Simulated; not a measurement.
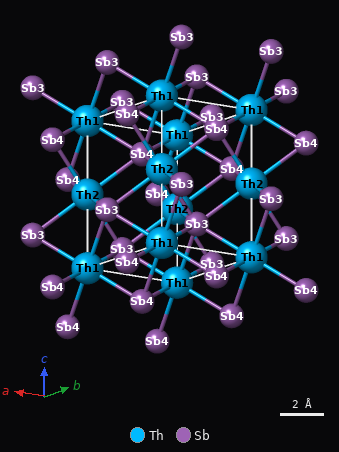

A crystal of ThSb (built on the NiAs type) (coarse preliminary run), before the relaxation. Style: ball-and-stick. Shown: the cell of the calculation, from a free direction.

Case: volume 32.728 Å^3/atom.

These are results of an electronic-structure code, DFT PBEsol, scalar-relativistic, plane waves, PAW, not measurements.

Input file:
```yaml
crystal:
  lattice:
    - [4.470125182, 0.0, 0.0]
    - [-2.235062591, 3.8712419657, 0.0]
    - [0.0, 0.0, 7.5649037135]
  atoms:
    - { symbol: Th, position: [0.0, 0.0, 0.0] }
    - { symbol: Th, position: [0.0, 0.0, 0.5] }
    - { symbol: Sb, position: [0.3333333333, 0.6666666667, 0.25] }
    - { symbol: Sb, position: [0.6666666667, 0.3333333333, 0.75] }
basis:
  ecutwfc: 420
  ecutrho_ratio: 4
kpoints:
  mp_grid: { grid: [4, 4, 4] }
hamiltonian:
  xc: pbesol
scf:
  occupations: { method: gaussian, width: 0.05 }
output:
  forces: true
  stress: true
  eigenvalues: true
relax:
  f_tol: 0.04
  max_steps: 40
  cell: { stress_tol: 0.4, fix: [volume] }
```

Q: Predict the outcome.

A: The energy falls by 1.7 meV per atom in 1 accepted move (2 points after the start). All forces vanish by symmetry, so only the cell relaxes. Pressure: −1.06 GPa at the start and −1.27 GPa at the end. The SCF was repeated once at an unchanged geometry on a basis and grid sized afresh for the cell, which shifted the energy by less than 0.05 meV per atom at most. The atoms keep their places relative to the cell (all moves are under 0.005 Å). The drawn cell changes at constant volume: a = b 4.470 → 4.440 Å (−0.7 %), c 7.565 → 7.668 Å (+1.4 %). The space group stays P6_3/mmc (No. 194). The run took of the order of 19 core-seconds on a shared host.

The structure at the end:

```
Th Sb
1.0
     4.43984    0.00000    0.00000
    -2.21992    3.84502    0.00000
     0.00000    0.00000    7.66845
Th Sb
2 2
Direct
  0.00000 0.00000 0.00000
  0.00000 0.00000 0.50000
  0.33333 0.66667 0.25000
  0.66667 0.33333 0.75000
```

After the run, drawn alike:

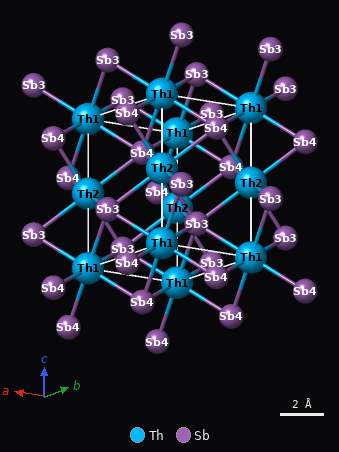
